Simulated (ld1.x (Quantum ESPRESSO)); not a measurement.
# Pseudopotential generation for Ti: ultrasoft, PBE

Task: generate the file, and judge it by its errors in other configurations, its logarithmic derivatives, its ghosts and its cutoff.

The numbers are computed with ld1.x (Quantum ESPRESSO) 7.5 (PBE, scalar-relativistic, spin-unpolarised reference atom).

## Step 1: Starting point

The settings as typed:

```
element                 : titanium (Ti, Z = 22)
type                    : ultrasoft
frozen core             : [Ne]
valence charge          : 12
reference configuration : 3s2 3p6 3d3 4s1 4p0
partial waves           : 3s (bound): rcut 1.75, rcutus 1.95 bohr; 4s (bound): rcut 1.75, rcutus 1.95 bohr; 3p (bound): rcut 2.00, rcutus 2.20 bohr; 4p (bound, empty): rcut 2.00, rcutus 2.20 bohr; 3d (bound): rcut 1.00, rcutus 1.30 bohr; 3d channel at 4.8 Ry: rcut 1.00, rcutus 1.30 bohr
local potential         : all-electron potential smoothed inside 1.20 bohr (lloc = -2)
core correction         : a·sin(br)/r model core inside 0.65 bohr
augmentation charge     : PSQ, inside the norm-conserving radii
```

An earlier all-electron run gives the scale for the radii.

All-electron outer shells of the reference configuration (PBE, scalar-relativistic, ld1.x):

| shell | level (eV) | outermost node (bohr) | outermost maximum (bohr) |
| --- | --- | --- | --- |
| 2s | -533.18 | 0.09 | 0.27 |
| 2p | -440.56 | – | 0.22 |
| 3s | -59.32 | 0.40 | 0.87 |
| 3p | -35.70 | 0.37 | 0.90 |
| 4s | -3.73 | 1.26 | 3.07 |
| 3d | -1.92 | – | 1.02 |
| 4p | -1.12 | 1.42 | 4.20 |

## Step 2: Generation

Input file Ti.in:

```
 &input
   title='Ti', zed=22., rel=1, dft='PBE', iswitch=3,
   config='[Ar] 3d3 4s1 4p0',
   nld=3, rlderiv=2.40, eminld=-6.0, emaxld=5.0, deld=0.02
 /
 &inputp
   pseudotype=3, tm=.true., lloc=-2, rcloc=1.20,
   nlcc=.true., rcore=0.65,
   which_augfun='PSQ', rmatch_augfun_nc=.true.,
   file_pseudopw='Ti.UPF', file_wfcaegen='ae.wfc', file_wfcncgen='nc.wfc', file_beta='beta', file_chi='chi', file_wfcusgen='us.wfc'
 /
6
3S  1  0   2.00   0.00  1.75  1.95  0.0
4S  2  0   1.00   0.00  1.75  1.95  0.0
3P  2  1   6.00   0.00  2.00  2.20  0.0
4P  3  1   0.00   0.00  2.00  2.20  0.0
3D  3  2   3.00   0.00  1.00  1.30  0.0
3D  3  2   0.00   4.80  1.00  1.30  0.0
 &test
   configts(1)='3s2 3p6 3d3 4s1 4p0'
 /
```

Started as:

```console
$ ld1.x < Ti.in > Ti.out
```

Output in Ti.out (without the banner and most projector matrices):

```text
     Program LD1 v.7.5
     --------------------------- All-electron run ----------------------------

     Ti
     scalar relativistic calculation

     atomic number is 22.00
     dft =PBE   lsd =0 sic =0 latt =0  beta=0.20 tr2=1.0E-14
     Exchange-correlation= PBE
                           (   1   4   3   4   0   0   0)
     mesh =1177 r(mesh) = 100.37945 a.u. xmin = -7.00 dx = 0.01250
     1 Ry =  13.60569312 eV, c = 137.03599908

     n l     nl                  e(Ry)          e(Ha)          e(eV)
     1 0     1S 1( 2.00)      -357.6225      -178.8112     -4865.7016
     2 0     2S 1( 2.00)       -39.1879       -19.5939      -533.1784
     2 1     2P 1( 6.00)       -32.3802       -16.1901      -440.5546
     3 0     3S 1( 2.00)        -4.3601        -2.1800       -59.3221
     3 1     3P 1( 6.00)        -2.6242        -1.3121       -35.7047
     3 2     3D 1( 3.00)        -0.1408        -0.0704        -1.9151
     4 0     4S 1( 1.00)        -0.2741        -0.1370        -3.7289
     4 1     4P 1( 0.00)        -0.0821        -0.0411        -1.1172

     final scf error:  8.8E-15 reached in  39 iterations

     Etot =   -1707.049855 Ry,    -853.524927 Ha,  -23225.596471 eV

     Ekin =    1721.394137 Ry,     860.697069 Ha,   23420.760372 eV
     Encl =   -4063.158888 Ry,   -2031.579444 Ha,  -55282.092945 eV
     Eh   =     718.817227 Ry,     359.408613 Ha,    9780.006599 eV
     Exc  =     -84.102330 Ry,     -42.051165 Ha,   -1144.270497 eV

     normalization and overlap integrals

     s(1S/1S) =  1.000000  <r> =   0.0696  <r2> =    0.0065  r(max) =   0.0455
     s(2S/2S) =  1.000000  <r> =   0.3249  <r2> =    0.1248  r(max) =   0.2682
     s(2P/2P) =  1.000000  <r> =   0.2898  <r2> =    0.1036  r(max) =   0.2196
     s(3S/3S) =  1.000000  <r> =   1.0132  <r2> =    1.1860  r(max) =   0.8685
     s(3P/3P) =  1.000000  <r> =   1.0985  <r2> =    1.4266  r(max) =   0.9016
     s(3D/3D) =  1.000000  <r> =   1.9515  <r2> =    5.6027  r(max) =   1.0217
     s(4S/4S) =  1.000000  <r> =   3.7448  <r2> =   16.2852  r(max) =   3.0693
     s(4P/4P) =  1.000000  <r> =   5.4536  <r2> =   35.3577  r(max) =   4.1953

     ------------------------ End of All-electron run ------------------------

     --------------------- Generating US pseudopotential ---------------------

      Generating local potential from pseudized AE potential:
      Matching radius rcloc =   1.2000
      Enforcing V''(0)=0 (lloc=-2)

      Local pseudo, rcloc= 1.202 Estimated cut-off energy=    21.61 Ry

      Computing core charge for nlcc:

       r > 0.65 : true rho core
       r < 0.65 : rho core = a sin(br)/r    a=   6.70  b=   4.23

      Integrated core pseudo-charge :   1.26
      Wfc-us  3S rcutus= 1.933  Estimated cut-off energy=    14.95 Ry
      Wfc-us  4S rcutus= 1.933  Estimated cut-off energy=    30.89 Ry
      Wfc-us  3P rcutus= 2.190  Estimated cut-off energy=    18.05 Ry
      Wfc-us  4P rcutus= 2.190  Estimated cut-off energy=    34.28 Ry
      Wfc-us  3D rcutus= 1.296  Estimated cut-off energy=    66.87 Ry
      Wfc-us  3D rcutus= 1.296  Estimated cut-off energy=   114.20 Ry

     Q pseudized with Bessel functions
     Expected ecutrho=     418.9195 due to l1=  2   l2=  2

     ------------------- End of pseudopotential generation -------------------

     [... the all-electron block is printed once more ...]


     Computing logarithmic derivative in   2.40543
     Computing logarithmic derivative in   2.40543
     Computing the partial wave expansion
     R is outside the sphere for l=    0 j= 0.00
     R is outside the sphere for l=    0 j= 0.00
     R is outside the sphere for l=    1 j= 0.00
     R is outside the sphere for l=    1 j= 0.00
     R is outside the sphere for l=    2 j= 0.00
     R is outside the sphere for l=    2 j= 0.00

     ---------------------- Testing the pseudopotential ----------------------

     Ti
     scalar relativistic calculation

     atomic number is 22.00   valence charge is 12.00
     dft =PBE   lsd =0 sic =0 latt =0  beta=0.20 tr2=1.0E-14
     mesh =1177 r(mesh) = 100.37945 xmin = -7.00 dx = 0.01250

     n l     nl             e AE (Ry)        e PS (Ry)    De AE-PS (Ry)
     1 0     3S   1( 2.00)       -4.36009       -4.36008       -0.00001
     2 1     3P   1( 6.00)       -2.62424       -2.62424       -0.00001
     3 2     3D   1( 3.00)       -0.14076       -0.14076       -0.00000
     2 0     4S   1( 1.00)       -0.27407       -0.27406       -0.00001
     3 1     4P   1( 0.00)       -0.08211       -0.08211        0.00000

     eps = 4.9E-15  iter =  9

     Etot =   -1707.049855 Ry,    -853.524927 Ha,  -23225.596471 eV
     Etotps =  -121.886553 Ry,     -60.943277 Ha,   -1658.351037 eV

     Ekin =      26.410875 Ry,      13.205438 Ha,     359.338265 eV
     Encl =    -249.680931 Ry,    -124.840466 Ha,   -3397.082129 eV
     Ehrt =      98.472882 Ry,      49.236441 Ha,    1339.791807 eV
     Ecxc =     -18.154089 Ry,      -9.077044 Ha,    -246.998963 eV
     (Ecc =      -2.116640 Ry,      -1.058320 Ha,     -28.798349 eV)
     Epseu=      21.064710 Ry,      10.532355 Ha,     286.599984 eV

     ---------------------- End of pseudopotential test ----------------------
```

It took 2.8 s on 1 thread, shared host. This counts the later configuration tests of the new file too.

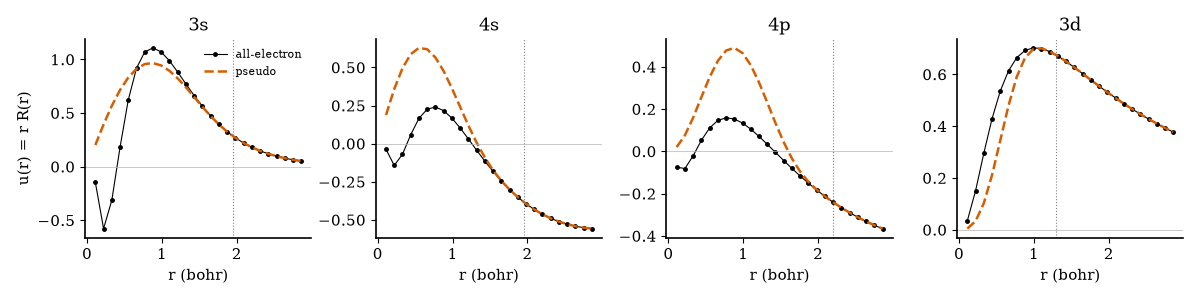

Bound waves of the atom and their pseudo partners (3s, 4s, 4p, 3d), with the matching radii dotted. The curves join 26 sampled radii, too few to resolve the innermost nodes.

## Step 3: Configuration tests

Input file Ti.test.in:

```
 &input
   title='Ti', zed=22., rel=1, dft='PBE', iswitch=2,
   config='[Ar] 3d3 4s1 4p0'
 /
 &test
   file_pseudo='Ti.UPF', nconf=8,
   configts(1)='3s2 3p6 3d3 4s1 4p0',
   configts(2)='3s2 3p6 3d2 4s2 4p0',
   configts(3)='3s2 3p6 3d2 4s1 4p0',
   configts(4)='3s2 3p6 3d2 4s0 4p0',
   configts(5)='3s1 3p6 3d2 4s2 4p0',
   configts(6)='3s2 3p6 3d0 4s0 4p0',
   configts(7)='3s2 3p6 3d1 4s2 4p0',
   configts(8)='3s2 3p6 3d2 4s0 4p2'
 /
```

Started as:

```console
$ ld1.x < Ti.test.in > Ti.test.out
```

Ti.test.out, the pseudopotential blocks, each with the warnings that came before it:

```text
     ---------------------- Testing the pseudopotential ----------------------

     Ti
     scalar relativistic calculation

     atomic number is 22.00   valence charge is 12.00
     dft =PBE   lsd =0 sic =0 latt =0  beta=0.20 tr2=1.0E-14
     mesh =1177 r(mesh) = 100.37945 xmin = -7.00 dx = 0.01250

     n l     nl             e AE (Ry)        e PS (Ry)    De AE-PS (Ry)
     1 0     3S   1( 2.00)       -4.36009       -4.36008       -0.00001
     2 1     3P   1( 6.00)       -2.62424       -2.62424       -0.00001
     3 2     3D   1( 3.00)       -0.14076       -0.14076       -0.00000
     2 0     4S   1( 1.00)       -0.27407       -0.27406       -0.00001
     3 1     4P   1( 0.00)       -0.08211       -0.08211        0.00000

     eps = 4.9E-15  iter =  9

     Etot =   -1707.049855 Ry,    -853.524927 Ha,  -23225.596471 eV
     Etotps =  -121.886553 Ry,     -60.943277 Ha,   -1658.351037 eV

     Ekin =      26.410875 Ry,      13.205438 Ha,     359.338265 eV
     Encl =    -249.680931 Ry,    -124.840466 Ha,   -3397.082129 eV
     Ehrt =      98.472882 Ry,      49.236441 Ha,    1339.791807 eV
     Ecxc =     -18.154089 Ry,      -9.077044 Ha,    -246.998963 eV
     (Ecc =      -2.116640 Ry,      -1.058320 Ha,     -28.798349 eV)
     Epseu=      21.064710 Ry,      10.532355 Ha,     286.599984 eV

     ---------------------- End of pseudopotential test ----------------------

     Warning: n=1, l=0 expected 0 nodes, found 1
     Warning: n=2, l=1 expected 0 nodes, found 1
     ---------------------- Testing the pseudopotential ----------------------

     Ti
     scalar relativistic calculation

     atomic number is 22.00   valence charge is 12.00
     dft =PBE   lsd =0 sic =0 latt =0  beta=0.20 tr2=1.0E-14
     mesh =1177 r(mesh) = 100.37945 xmin = -7.00 dx = 0.01250

     n l     nl             e AE (Ry)        e PS (Ry)    De AE-PS (Ry)
     1 0     3S   1( 2.00)       -4.60347       -4.59589       -0.00758  !
     2 1     3P   1( 6.00)       -2.85621       -2.85665        0.00043
     3 2     3D   1( 2.00)       -0.31302       -0.32854        0.01552  !
     2 0     4S   1( 2.00)       -0.32830       -0.32131       -0.00699  !
     3 1     4P   1( 0.00)       -0.10777       -0.12684        0.01908  !

     eps = 5.0E-15  iter = 16

     Etot =   -1707.131133 Ry,    -853.565567 Ha,  -23226.702321 eV
     Etotps =  -121.956832 Ry,     -60.978416 Ha,   -1659.307235 eV
     dEtot_ae =      -0.081279 Ry
     dEtot_ps =      -0.070279 Ry,   Delta E=      -0.010999 Ry

     Ekin =      25.391967 Ry,      12.695983 Ha,     345.475305 eV
     Encl =    -246.491783 Ry,    -123.245891 Ha,   -3353.691552 eV
     Ehrt =      95.958740 Ry,      47.979370 Ha,    1305.585174 eV
     Ecxc =     -17.920989 Ry,      -8.960495 Ha,    -243.827482 eV
     (Ecc =      -2.116640 Ry,      -1.058320 Ha,     -28.798349 eV)
     Epseu=      21.105233 Ry,      10.552616 Ha,     287.151319 eV

     ---------------------- End of pseudopotential test ----------------------

     ---------------------- Testing the pseudopotential ----------------------

     Ti
     scalar relativistic calculation

     atomic number is 22.00   valence charge is 12.00
     dft =PBE   lsd =0 sic =0 latt =0  beta=0.20 tr2=1.0E-14
     mesh =1177 r(mesh) = 100.37945 xmin = -7.00 dx = 0.01250

     n l     nl             e AE (Ry)        e PS (Ry)    De AE-PS (Ry)
     1 0     3S   1( 2.00)       -5.13888       -5.13193       -0.00695  !
     2 1     3P   1( 6.00)       -3.39209       -3.38889       -0.00320
     3 2     3D   1( 2.00)       -0.83550       -0.84011        0.00461
     2 0     4S   1( 1.00)       -0.76075       -0.75345       -0.00730  !
     3 1     4P   1( 0.00)       -0.48549       -0.51764        0.03215  !

     eps = 5.2E-16  iter = 12

     Etot =   -1706.591160 Ry,    -853.295580 Ha,  -23219.355615 eV
     Etotps =  -121.425479 Ry,     -60.712739 Ha,   -1652.077799 eV
     dEtot_ae =       0.458694 Ry
     dEtot_ps =       0.461075 Ry,   Delta E=      -0.002380 Ry

     Ekin =      25.196482 Ry,      12.598241 Ha,     342.815599 eV
     Encl =    -240.058389 Ry,    -120.029194 Ha,   -3266.160769 eV
     Ehrt =      89.939753 Ry,      44.969877 Ha,    1223.692682 eV
     Ecxc =     -17.582090 Ry,      -8.791045 Ha,    -239.216518 eV
     (Ecc =      -2.116640 Ry,      -1.058320 Ha,     -28.798349 eV)
     Epseu=      21.078765 Ry,      10.539382 Ha,     286.791207 eV

     ---------------------- End of pseudopotential test ----------------------
```

5 tests gave no usable energy difference (3s2 3p6 3d2 4s0 4p0; 3s1 3p6 3d2 4s2 4p0; 3s2 3p6 3d0 4s0 4p0; 3s2 3p6 3d1 4s2 4p0; others); the test run stopped with "negative rho".

The tests as a table, with energies relative to 3s2 3p6 3d3 4s1 4p0. A star marks tests that logged a warning. The frozen-core shift comes from a second all-electron run, not shown, with the core orbitals held at their reference shape; it is that run's ΔE less the relaxed one.

```tsv
valence configuration	charge	ΔE all-electron (eV)	error AE − PS (meV)	frozen-core shift (meV)
3s2 3p6 3d2 4s2 4p0 *	0	-1.106	-150	-1.5
3s2 3p6 3d2 4s1 4p0	+1	6.241	-32	-1.2
```

## Step 4: Does it scatter like the atom?

Taken from the files of the generation run. The phase is arctan(r·u′/u) with u = r·R, unwrapped, with energies in Ry. A pole is an energy at which the radial function vanishes at the test radius. The pseudo phase is shifted by a multiple of π to meet the all-electron one at the reference energy. Levels narrower than the energy grid can be missing from the poles. Left out: p, where the overlap operator is not positive , so their phases aren't trusted. The last column is the largest difference on the grid between −1 and +1 Ry.

| channel | radius (bohr) | reference (Ry) | poles AE | poles PS | window around the reference with phases within 0.05 rad (Ry) | largest difference near zero (rad) |
| --- | --- | --- | --- | --- | --- | --- |
| s | 2.40 | -0.27 | -4.30, 3.56 | -4.30, 3.65 | the whole range | 0.003 |
| d | 2.40 | -0.14 | 0.32 | 0.32 | the whole range | 0.000 |

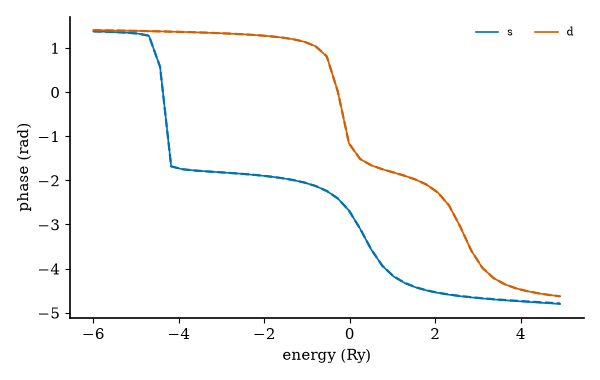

Phases by channel: all-electron solid, pseudo dashed.

## Step 5: Cutoff and ghost test in a Bessel basis

This step uses the generator's waves and projectors in a separate script. Basis: spherical Bessel functions vanishing at 20 bohr, q² up to the cutoff; potential fixed at the reference.

No cutoffs are read. The overlap operator is not positive in p (lowest eigenvalue -20.103), so the test is not defined there. The ghost test is not conclusive.

## Step 6: Summary of results

| quantity | value |
| --- | --- |
| cutoffs | not determined |
| bound ghosts | not determined |
| largest test error (AE − PS) | -150 meV, for 3s2 3p6 3d2 4s2 4p0 (this test logged a warning) (5 tests unsolved) |
| largest phase difference near zero energy, channels read | 0.003 rad |
| lowest eigenvalue of the overlap (Bessel basis) | -20.103 (p) |
| density cutoff estimated by the generator | 419 Ry |

In words: The overlap operator is not positive definite in p, so a plane-wave run would break down once the basis is large enough. By total energies transferability is poor: the largest error is 150 meV on 1.1 eV, for 3s2 3p6 3d2 4s2 4p0. Freezing the core alone would shift it much less, so the error comes from the pseudisation. The test run broke off, so later configurations gave nothing; the verdict rests on few tests. No cutoffs are read. Ghosts could not be judged. Near zero energy the phases of the channels with partial waves that could be evaluated agree within 0.003 rad. All of this concerns the isolated atom, not yet a solid.
